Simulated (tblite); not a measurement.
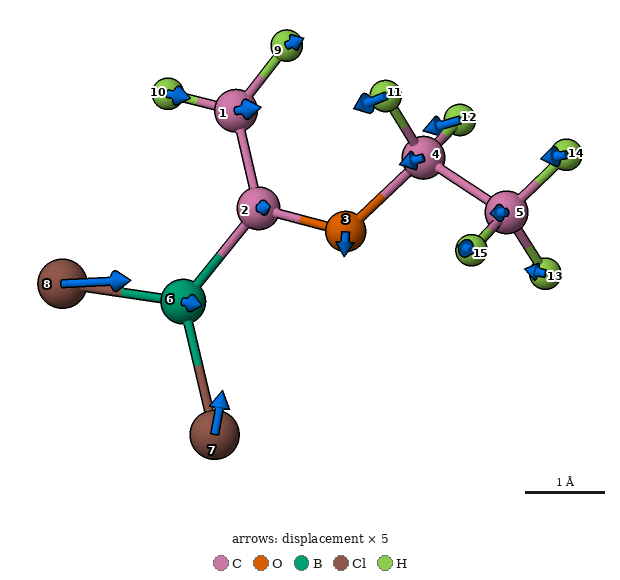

A relaxation of C4H7BCl2O. The starting structure is drawn; blue arrows show the displacements, magnified 5 times. The two geometries are superimposed by the best rigid fit.

Style: ball-and-stick. Shown at a tilt.

Level of theory: tblite 0.8.0, GFN2-xTB geometry optimisation, gas phase. 

Atoms of which element are displaced furthest, and by how much?

Chlorine: up to 0.21 Å, against 0.11 Å for hydrogen.

Describe the change and its energy.

The largest move after the best rigid fit is that of Cl8, 0.21 Å. Largest moves by element: Cl 0.21 Å, H 0.11 Å, C 0.08 Å, O 0.07 Å, B 0.06 Å. Some distances before and after: B6–Cl8 1.860 → 1.716 Å, B6–Cl7 1.846 → 1.709 Å, C2–O3 1.389 → 1.363 Å, C5–H13 1.112 → 1.086 Å. Bond angles that change, for instance: C2–O3–C4 125.4° → 118.8°, O3–C2–B6 117.1° → 113.0°, C2–C1–H9 121.0° → 123.9°. After 28 geometry steps the energy has fallen by 45.7 kJ/mol. Cost: 0.38 s on 1 thread of Arm Neoverse N1, on a shared host.
